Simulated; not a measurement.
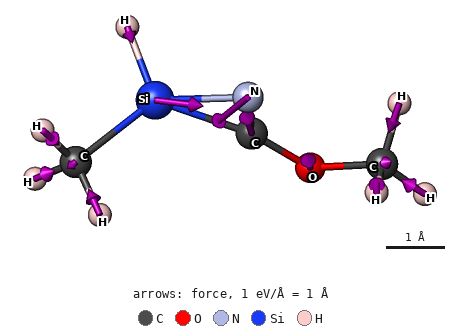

Starting geometry of C₃H₇NOSi with the computed forces as purple arrows. The picture is a ball-and-stick view, seen at a tilt.

The start comes from PBE-D4/def2-SVP.

Theory: RKS PBE0-D4/def2-TZVP. Settings: force threshold 0.005 eV/Å; at most 150 steps.

**What follows when this structure is relaxed?**

It isn't relaxed: the largest force vector, on the N atom, is 1.44 eV/Å. The final displacements follow the starting forces only in part (cosine between the two patterns 0.54). After 5 accepted moves (6 points after the start) the energy has fallen by 0.080 eV. Largest force component: 1.3 eV/Å at the start, 0.0036 eV/Å at the end. The line search rejected the trial step at point 5 of the run, counted from 0. The largest move after the best rigid fit is that of an H atom, 0.049 Å. Largest moves by element: H 0.049 Å, Si 0.034 Å, C 0.029 Å, N 0.025 Å, O 0.015 Å. Some distances before and after: N–Si 1.829 → 1.779 Å, C–Si 1.798 → 1.770 Å, C–Si 1.874 → 1.854 Å, C–H 1.109 → 1.091 Å.

Run time: the PBE0-D4/def2-TZVP relaxation behind this (13 atoms in its input) took 33 s of wall time on 4 threads of Arm Neoverse V1. Command: `dft run in.yaml --threads 4 --pin off --events-out ev --progress --plain --max-ram 10444MiB`. The host was shared, so the time is rough. The program was a development build.
